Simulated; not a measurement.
# Layer-resolved density of states of Li/Fe(100)

The density of states of Li/Fe(100), projected onto the atoms of each layer (PBE, 5 × 5 k-points in the plane). Symbols along the top name the layers, the dashed line is the Fermi level. The brightest or darkest 1 % of values share one colour.

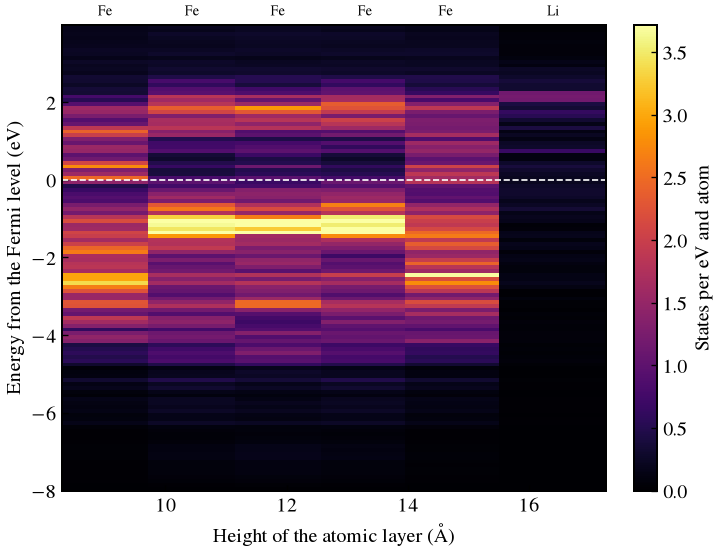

Within 1 eV of the Fermi level the Fe layers at 9.0 and 14.6 Å have the most states, 1.40 per eV and atom, and the Li layer at 16.4 Å (one atom a cell, where full layers have four) the fewest, 0.27. There is one Li atom to 32.9 Å² of surface. Li sits on the upper face alone, in hollows; whether it would rather sit elsewhere isn't told here. The lower face is bare.

Values given without a source come from calculations.

The run (relaxation of atoms and DOS, PBE, spin-polarised, LiFe20, 21 atoms, k-mesh 5×5×1, cutoff 420 eV) took 10 min on 4 threads of Arm Neoverse V2, shared host.
